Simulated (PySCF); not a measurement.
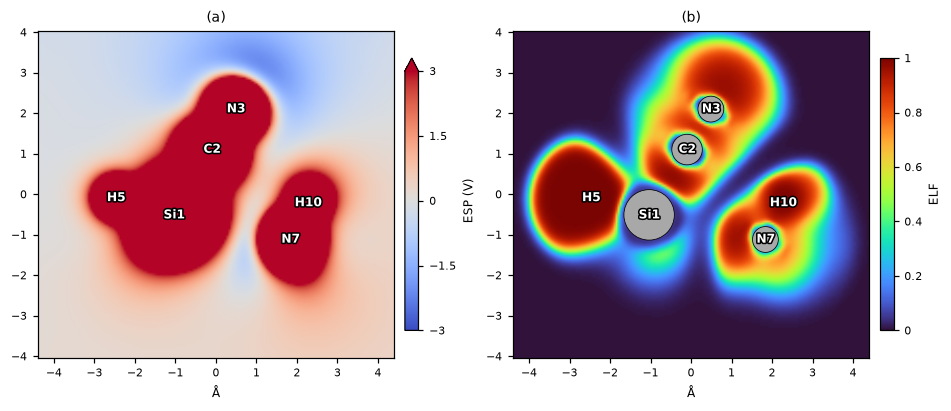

The picture shows: CH3NSi···NH3. (a) molecular electrostatic potential; (b) electron localisation function on the plane of atoms C2, Si1 and H5. Grey discs cover the atomic cores in the ELF map.

Geometry: PBE0-D3(BJ)/def2-SVPD.

Level of theory: wB97M-D3(BJ)/def2-TZVPD, SCF density, gas phase (PySCF).

```xyz
10

Si   -0.3534    0.4146    0.2800
C    -0.2986   -0.2155   -1.4742
N    -0.2730   -0.5968   -2.5683
H    -1.1829    1.6415    0.3512
H     1.0656    0.7808    0.5746
H    -0.7675   -0.6726    1.1999
N    -3.0764   -0.3507   -0.5045
H    -3.3969   -1.2250   -0.0982
H    -3.8021    0.3431   -0.3460
H    -2.9992   -0.4929   -1.5082
```

> What do the fields say about this system?

- The plane passes through Si, C, N and H nuclei.
- Si1···N7 (2.94 Å): the ELF is about 0.10 at the midpoint.
- C–N (1.16 Å): the ELF peaks at about 0.90 between the atoms: a multiple bond.
- C–Si (1.86 Å): the ELF peaks at about 0.95 between the atoms, as expected for localised, covalent bonding.
- N–H (1.02 Å): the ELF climbs to about 1 towards the hydrogen, as it does in any bond to H: a covalent bond by its length.
- Si–H (1.49 Å): the ELF climbs to about 1 towards the hydrogen.
- The ELF also peaks beside N3, away from the bonds: lone-pair regions.
- Outside the dense part of the complex the potential is most negative (−2.1 V) near N3.

Run time: the PySCF run behind this (10 atoms in its input) took 42 s (wall time) on one thread of Arm Neoverse V2, with a peak memory of 0.65 GiB. The host was shared with other jobs, which can slow a run.
